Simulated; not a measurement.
CH5BFN: molecular dynamics (part 1 of 2)

- system: CH5BFN
- method: RKS CAM-B3LYP/def2-SVP

One setting was made poor on purpose. It belongs to a series of runs on one base structure; here: dynamics from the start. Figures and captions count atoms from 1; the log counts them from 0 in places.

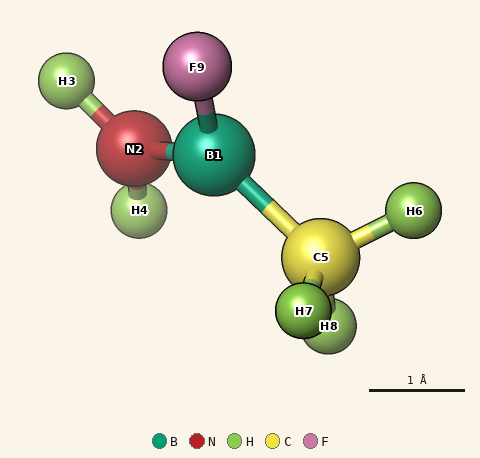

The input geometry (ball-and-stick view, seen at a tilt; atoms are numbered from 1 in the order of the input).

### Summary

```tsv
quantity	value
outcome	finished
mean temperature over the second half	48742 K
trajectory	40 steps, 100 fs
ensemble	nvt_nose_hoover
temperature in the input	1000.0 K
time step	2.5 fs
potential energy (last step)	−5973.2709 eV
mean-field energy (last step)	−5973.2709 eV
largest force (length of the vector) (last step)	1.951 eV/Å
hardware	2 threads of Arm Neoverse V2, 24 GiB of memory available, shared host
wall time	3 min (CPU time 5.9 min)
peak memory	0.2 GiB
```

A deliberately poor setting: time step. So short a trajectory is not equilibrated. The temperature stays far from the 1000 K of the thermostat over the second half: the run isn't equilibrated. The integration failed: the conserved energy drifts or the temperature runs away, so the later frames and the averages aren't results; the time step is too long for this system.

### Input
```yaml
crystal:
  periodic: [false, false, false]
  atoms:
    - { symbol: B, position_ang: [0.062583, -0.107315, 0.088531] }
    - { symbol: "N", position_ang: [-0.012311, 0.083814, 1.470317] }
    - { symbol: H, position_ang: [-0.883522, -0.002444, 1.979385] }
    - { symbol: H, position_ang: [0.787698, 0.317116, 2.041592] }
    - { symbol: C, position_ang: [1.381591, 0.012504, -0.755658] }
    - { symbol: H, position_ang: [1.577099, -0.93511, -1.283235] }
    - { symbol: H, position_ang: [1.259284, 0.780923, -1.536124] }
    - { symbol: H, position_ang: [2.27139, 0.264921, -0.161271] }
    - { symbol: F, position_ang: [-1.081811, -0.41451, -0.549336] }
basis:
  gaussian: { orbitals: def2-SVP }
hamiltonian:
  xc: cam_b3lyp
md:
  timestep: 2.5
  n_steps: 40
  ensemble: nvt_nose_hoover
  temperature: 1000.0
  initial_velocities: maxwell_boltzmann
  seed: 903645
  nose_hoover: { tau: 300.0, chain_length: 3 }
```

Run as:
```bash
dft run input.yaml --threads 2 --pin off --max-ram 3072MiB --backend cpu --events-out ev --progress --plain --runs-dir out
```

### The program's output
```
Engine: dft, aarch64-unknown-linux-gnu
Functional definition: CAM-B3LYP
  parameter alpha = 0.19
  parameter beta = 0.46
  parameter omega = 0.33/bohr
  parameter ac = 0.81
  exchange = (1 - alpha - beta)*b88_x + beta*b88_x_sr(omega) + alpha*exact_x + beta*exact_x_lr(omega)
  correlation = (1 - ac)*vwn5_c + ac*lyp_c
902 factors; integrals over basis functions are off by at most 3.5e-4 eV
266 factors; integrals over basis functions are off by at most 6.6e-7 eV
mean field evaluation 1: about -5991.7279 eV, gradient 5.6e1 eV
mean field evaluation 2: about -5992.3965 eV, gradient 5.4e1 eV
mean field evaluation 4: about -5998.1117 eV, gradient 1.5e0 eV
mean field evaluation 8: about -5998.1143 eV, gradient 3.2e-2 eV
mean field -5998.11426206 eV, -220.4266334629 hartree, gradient 3.9e-5 eV, S^2 0.000000; 0 other end points of the search recorded, 0 dependent functions left out
the calculation of the forces begins
reference -5998.11436482 eV, -220.4266372392 hartree; 16, 16 occupied and 65, 65 virtual orbitals, 902 factors
md step     0: t =     0.00 fs  T =  1000.0 K  F+E_penalty+E_count = -5998.11426206 eV  E_kin = 0.904820 eV  conserved = -5997.20944207 eV  (23 SCF iters)
these checks for a lower state are left out or cut short: starts, cluster_reference, orbital_swaps, neighbouring_geometries, increment
902 factors; integrals over basis functions are off by at most 3.6e-4 eV
266 factors; integrals over basis functions are off by at most 6.1e-7 eV
mean field evaluation 16: about -5997.1681 eV, gradient 2.3e-1 eV
mean field -5997.16774189 eV, -220.3918494881 hartree, gradient 9.2e-6 eV, S^2 0.000000; 0 other end points of the search recorded, 0 dependent functions left out
[... from here on the field's lines of each further geometry are left out, up to the last ...]
md step     1: t =     2.50 fs  T =   801.8 K  F+E_penalty+E_count = -5997.16774189 eV  E_kin = 0.725446 eV  conserved = -5996.44229838 eV  (29 SCF iters)
md step     2: t =     5.00 fs  T =   808.4 K  F+E_penalty+E_count = -5996.03987518 eV  E_kin = 0.731471 eV  conserved = -5995.30842703 eV  (30 SCF iters)
md step     3: t =     7.50 fs  T =   774.6 K  F+E_penalty+E_count = -5996.03567015 eV  E_kin = 0.700857 eV  conserved = -5995.33487455 eV  (27 SCF iters)
md step     4: t =    10.00 fs  T =  1881.8 K  F+E_penalty+E_count = -5996.54390321 eV  E_kin = 1.702660 eV  conserved = -5994.84137826 eV  (29 SCF iters)
md step     5: t =    12.50 fs  T = 18137.5 K  F+E_penalty+E_count = -5988.89707277 eV  E_kin = 16.411213 eV  conserved = -5972.48080155 eV  (33 SCF iters)
md step     6: t =    15.00 fs  T = 74786.7 K  F+E_penalty+E_count = -5985.20609815 eV  E_kin = 67.668467 eV  conserved = -5917.34876157 eV  (55 SCF iters)
md step     7: t =    17.50 fs  T = 71958.7 K  F+E_penalty+E_count = -5983.87936380 eV  E_kin = 65.109705 eV  conserved = -5917.74487977 eV  (45 SCF iters)
md step     8: t =    20.00 fs  T = 71039.8 K  F+E_penalty+E_count = -5984.39283359 eV  E_kin = 64.278245 eV  conserved = -5917.63324907 eV  (54 SCF iters)
md step     9: t =    22.50 fs  T = 71497.5 K  F+E_penalty+E_count = -5987.25628471 eV  E_kin = 64.692400 eV  conserved = -5918.00547269 eV  (37 SCF iters)
md step    10: t =    25.00 fs  T = 698803.1 K  F+E_penalty+E_count = -5945.96960419 eV  E_kin = 632.291051 eV  conserved = -5286.58447343 eV  (42 SCF iters)
md step    11: t =    27.50 fs  T = 2489929.3 K  F+E_penalty+E_count = -5979.68061934 eV  E_kin = 2252.937767 eV  conserved = -3397.17637389 eV  (108 SCF iters)
md step    12: t =    30.00 fs  T = 1701399.7 K  F+E_penalty+E_count = -5976.64443080 eV  E_kin = 1539.460483 eV  conserved = -3393.90378034 eV  (69 SCF iters)
md step    13: t =    32.50 fs  T = 1221852.3 K  F+E_penalty+E_count = -5974.48773657 eV  E_kin = 1105.556369 eV  conserved = -3394.40447772 eV  (178 SCF iters)
md step    14: t =    35.00 fs  T = 926386.6 K  F+E_penalty+E_count = -5974.10910091 eV  E_kin = 838.213139 eV  conserved = -3394.53890368 eV  (195 SCF iters)
md step    15: t =    37.50 fs  T = 696019.3 K  F+E_penalty+E_count = -5974.02378936 eV  E_kin = 629.772169 eV  conserved = -3394.57404030 eV  (168 SCF iters)
md step    16: t =    40.00 fs  T = 519073.9 K  F+E_penalty+E_count = -5973.84901750 eV  E_kin = 469.668409 eV  conserved = -3394.55270933 eV  (148 SCF iters)
md step    17: t =    42.50 fs  T = 390112.2 K  F+E_penalty+E_count = -5973.79089396 eV  E_kin = 352.981340 eV  conserved = -3394.58865928 eV  (162 SCF iters)
md step    18: t =    45.00 fs  T = 297403.6 K  F+E_penalty+E_count = -5973.57232730 eV  E_kin = 269.096764 eV  conserved = -3394.57083702 eV  (180 SCF iters)
md step    19: t =    47.50 fs  T = 230248.8 K  F+E_penalty+E_count = -5973.37803918 eV  E_kin = 208.333721 eV  conserved = -3394.57459782 eV  (441 SCF iters)
md step    20: t =    50.00 fs  T = 180935.2 K  F+E_penalty+E_count = -5973.28637884 eV  E_kin = 163.713782 eV  conserved = -3394.56957932 eV  (297 SCF iters)
md step    21: t =    52.50 fs  T = 144149.3 K  F+E_penalty+E_count = -5973.32564421 eV  E_kin = 130.429187 eV  conserved = -3394.59563478 eV  (278 SCF iters)
md step    22: t =    55.00 fs  T = 116165.1 K  F+E_penalty+E_count = -5973.27293207 eV  E_kin = 105.108462 eV  conserved = -3394.58346034 eV  (315 SCF iters)
md step    23: t =    57.50 fs  T = 94658.3 K  F+E_penalty+E_count = -5973.27086028 eV  E_kin = 85.648678 eV  conserved = -3394.58154234 eV  (328 SCF iters)
md step    24: t =    60.00 fs  T = 77963.0 K  F+E_penalty+E_count = -5973.35897259 eV  E_kin = 70.542451 eV  conserved = -3394.59563234 eV  (223 SCF iters)
md step    25: t =    62.50 fs  T = 64730.5 K  F+E_penalty+E_count = -5973.37330456 eV  E_kin = 58.569433 eV  conserved = -3394.60075409 eV  (225 SCF iters)
md step    26: t =    65.00 fs  T = 54093.0 K  F+E_penalty+E_count = -5973.28816814 eV  E_kin = 48.944407 eV  conserved = -3394.59293440 eV  (257 SCF iters)
md step    27: t =    67.50 fs  T = 45567.3 K  F+E_penalty+E_count = -5973.24911636 eV  E_kin = 41.230180 eV  conserved = -3394.59020412 eV  (184 SCF iters)
md step    28: t =    70.00 fs  T = 38702.7 K  F+E_penalty+E_count = -5973.28226135 eV  E_kin = 35.018964 eV  conserved = -3394.59824377 eV  (226 SCF iters)
md step    29: t =    72.50 fs  T = 33062.8 K  F+E_penalty+E_count = -5973.29071137 eV  E_kin = 29.915886 eV  conserved = -3394.59923579 eV  (298 SCF iters)
md step    30: t =    75.00 fs  T = 28371.1 K  F+E_penalty+E_count = -5973.26322179 eV  E_kin = 25.670714 eV  conserved = -3394.60029432 eV  (159 SCF iters)
md step    31: t =    77.50 fs  T = 24479.0 K  F+E_penalty+E_count = -5973.23570019 eV  E_kin = 22.149044 eV  conserved = -3394.59277973 eV  (293 SCF iters)
md step    32: t =    80.00 fs  T = 21288.2 K  F+E_penalty+E_count = -5973.28855901 eV  E_kin = 19.262032 eV  conserved = -3394.60114703 eV  (289 SCF iters)
md step    33: t =    82.50 fs  T = 18603.0 K  F+E_penalty+E_count = -5973.33269790 eV  E_kin = 16.832376 eV  conserved = -3394.60148958 eV  (241 SCF iters)
md step    34: t =    85.00 fs  T = 16285.6 K  F+E_penalty+E_count = -5973.33713000 eV  E_kin = 14.735562 eV  conserved = -3394.60600319 eV  (211 SCF iters)
md step    35: t =    87.50 fs  T = 14272.5 K  F+E_penalty+E_count = -5973.29010774 eV  E_kin = 12.914060 eV  conserved = -3394.59842916 eV  (333 SCF iters)
md step    36: t =    90.00 fs  T = 12580.6 K  F+E_penalty+E_count = -5973.28453795 eV  E_kin = 11.383219 eV  conserved = -3394.60242618 eV  (452 SCF iters)
md step    37: t =    92.50 fs  T = 11144.7 K  F+E_penalty+E_count = -5973.29208806 eV  E_kin = 10.083983 eV  conserved = -3394.60219608 eV  (298 SCF iters)
md step    38: t =    95.00 fs  T =  9893.8 K  F+E_penalty+E_count = -5973.29198481 eV  E_kin = 8.952091 eV  conserved = -3394.60588980 eV  (330 SCF iters)
md step    39: t =    97.50 fs  T =  8788.6 K  F+E_penalty+E_count = -5973.26234505 eV  E_kin = 7.952093 eV  conserved = -3394.60033495 eV  (268 SCF iters)
the calculation of the forces begins
reference -5973.27087092 eV, -219.5136556780 hartree; 16, 16 occupied and 65, 65 virtual orbitals, 885 factors
885 factors; integrals over basis functions are off by at most 4.5e-4 eV
266 factors; integrals over basis functions are off by at most 4.1e-5 eV
mean field evaluation 992: about -5973.2705 eV, gradient 3.2e-2 eV
mean field evaluation 1024: about -5972.9267 eV, gradient 8.6e0 eV
mean field evaluation 1056: about -5972.8731 eV, gradient 8.1e0 eV
mean field evaluation 1088: about -5973.2700 eV, gradient 6.3e-3 eV
mean field -5973.27059783 eV, -219.5136456421 hartree, gradient 1.3e-10 eV, S^2 0.000000; 7 other end points of the search recorded, 0 dependent functions left out
the calculation of the forces begins
reference -5973.27087092 eV, -219.5136556780 hartree; 16, 16 occupied and 65, 65 virtual orbitals, 885 factors
md step    40: t =   100.00 fs  T =  7857.6 K  F+E_penalty+E_count = -5973.27059783 eV  E_kin = 7.109736 eV  conserved = -3394.60306833 eV  (706 SCF iters)
```

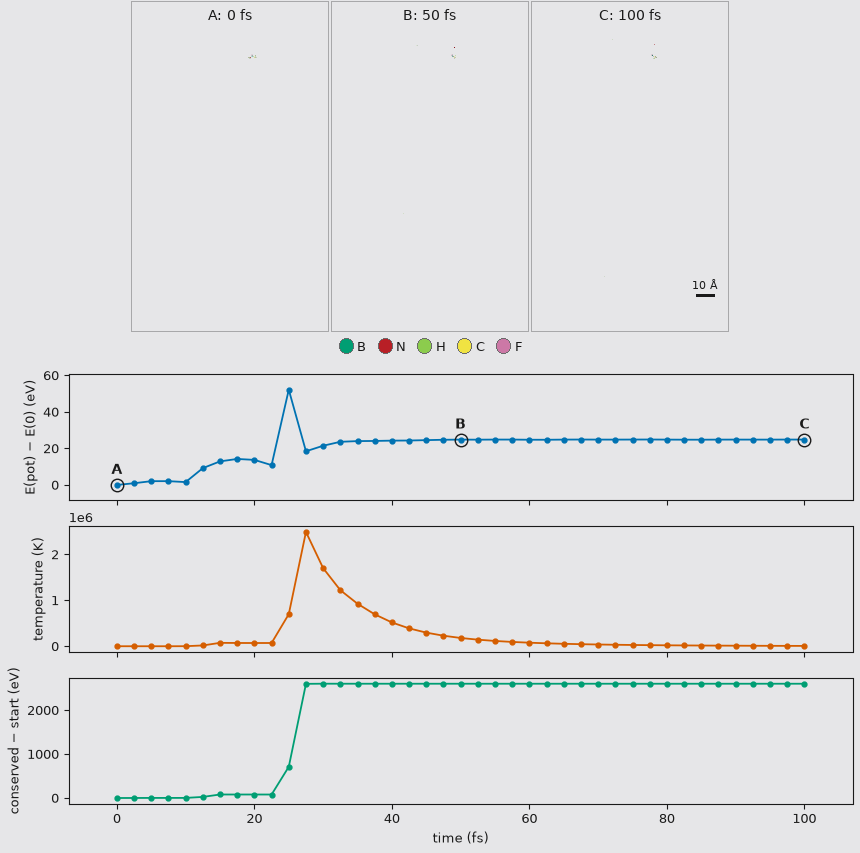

Frames of the molecular dynamics (ball-and-stick, seen at a tilt) above the curves, on which the letters mark them. The trajectory kept here has 41 frames over 100 fs. The temperature starts at 1000 K, ranges from 775 to 2489929 K and averages 48742 K over the second half. The potential energy ends 24.844 eV above its first value. The conserved quantity stays within 2600 eV. After an unweighted best fit of the last frame on the first, the root-mean-square displacement is 42.51 Å, and H4 has moved furthest (116.28 Å).

```
Total energy: -5973.27087092 eV, -219.5136556780 hartree
Atom 0 at    -0.023745     0.087664    -0.657253 Å, force     1.564993     0.711415    -0.320319 eV/Å
Atom 1 at    -1.821753     5.567186    -5.968064 Å, force     0.019511    -0.053208     0.053713 eV/Å
Atom 2 at   -30.083884   -10.019615    13.096958 Å, force     0.000960     0.000234    -0.000277 eV/Å
Atom 3 at    53.671724   -61.395747   103.865566 Å, force    -0.000152     0.000109    -0.000189 eV/Å
Atom 4 at     1.443725    -0.144429    -1.028980 Å, force    -0.391148     0.414964    -0.616141 eV/Å
Atom 5 at     1.567086    -1.189530    -1.372448 Å, force     0.179149     0.019546     0.313538 eV/Å
Atom 6 at     1.696959     0.522052    -1.864346 Å, force     0.052347     0.059858    -0.139485 eV/Å
Atom 7 at     2.093775     0.167973    -0.210903 Å, force     0.257558    -0.242044     0.332531 eV/Å
Atom 8 at    -1.007774    -0.630813    -0.435646 Å, force    -1.683219    -0.910873     0.376630 eV/Å
Dipole moment:    -1.634302     6.414175   -11.577822 e Å
```

### Trajectory as extended XYZ (Å, eV, eV/Å), 23 of the 41 frames kept, from step=0 to step=40
```
9
Properties=species:S:1:pos:R:3:forces:R:3 step=0 time_fs=0.0 energy=-5998.11426 temperature=1000.0
B     0.0626   -0.1073    0.0885   -0.0021   0.0001   0.0026
N    -0.0123    0.0838    1.4703    0.0005  -0.0002  -0.0008
H    -0.8835   -0.0024    1.9794    0.0001  -0.0001  -0.0008
H     0.7877    0.3171    2.0416   -0.0001   0.0000  -0.0004
C     1.3816    0.0125   -0.7557    0.0001  -0.0001   0.0001
H     1.5771   -0.9351   -1.2832    0.0005  -0.0004  -0.0003
H     1.2593    0.7809   -1.5361    0.0003   0.0004  -0.0004
H     2.2714    0.2649   -0.1613    0.0004   0.0001  -0.0002
F    -1.0818   -0.4145   -0.5493    0.0002   0.0001   0.0002
9
Properties=species:S:1:pos:R:3:forces:R:3 step=2 time_fs=5.0 energy=-5996.03988 temperature=808.4
B     0.0796   -0.0785    0.1407   -0.4446  -0.8577  -5.2516
N     0.0081    0.0878    1.4354   -2.3853   0.1599  10.3950
H    -1.1346   -0.1459    1.9955    4.9769   1.0719  -2.4097
H     0.8292    0.2643    2.2577   -3.2076  -0.6864  -3.5536
C     1.3540   -0.0082   -0.7566   -0.3546   0.6819   0.0986
H     1.3378   -1.0017   -1.2985    1.1427   0.6668   0.8149
H     1.1744    0.7153   -1.5714   -0.1008   0.0558   0.1007
H     2.1742    0.4414   -0.1263    0.1369  -1.2944  -0.9304
F    -1.0556   -0.4126   -0.5642    0.2364   0.2022   0.7361
9
Properties=species:S:1:pos:R:3:forces:R:3 step=4 time_fs=10.0 energy=-5996.54390 temperature=1881.8
B     0.0866   -0.0653    0.1024   -0.7576  -0.2172   1.2511
N     0.0044    0.0919    1.5016  -12.2521  -1.8208 -12.3915
H    -0.9143   -0.1513    1.8199   -0.4166   0.0429   0.7184
H     0.5967    0.1682    2.0691   11.9332   1.6454  11.1723
C     1.3119   -0.0156   -0.7594    1.5778   2.0651   0.2212
H     1.3564   -0.9969   -1.1837    0.8262  -1.0130  -0.4121
H     1.0696    0.6615   -1.5885    0.1492   0.0993  -0.2234
H     2.2140    0.4011   -0.2180   -0.4998  -0.8973  -0.7492
F    -1.0271   -0.4084   -0.5704   -0.5604   0.0955   0.4131
9
Properties=species:S:1:pos:R:3:forces:R:3 step=5 time_fs=12.5 energy=-5988.89707 temperature=18137.5
B     0.0835   -0.0621    0.0812   -0.2398  -0.0785   3.0264
N    -0.0573    0.0851    1.4982   49.1752  14.9223 -14.9226
H    -0.6727   -0.1133    1.7116  -45.4610 -14.5693  17.8323
H     1.1201    0.2059    2.5601   -4.6158  -0.5473  -4.0473
C     1.2915   -0.0119   -0.7658    3.8424   1.4538  -0.1722
H     1.4490   -1.0240   -1.1248    0.1388  -0.4519  -0.4782
H     1.0241    0.6431   -1.6117    0.4253  -0.1278  -0.1967
H     2.3007    0.3362   -0.2707   -1.8927  -0.4898  -0.8985
F    -1.0147   -0.4057   -0.5712   -1.3726  -0.1116  -0.1432
```
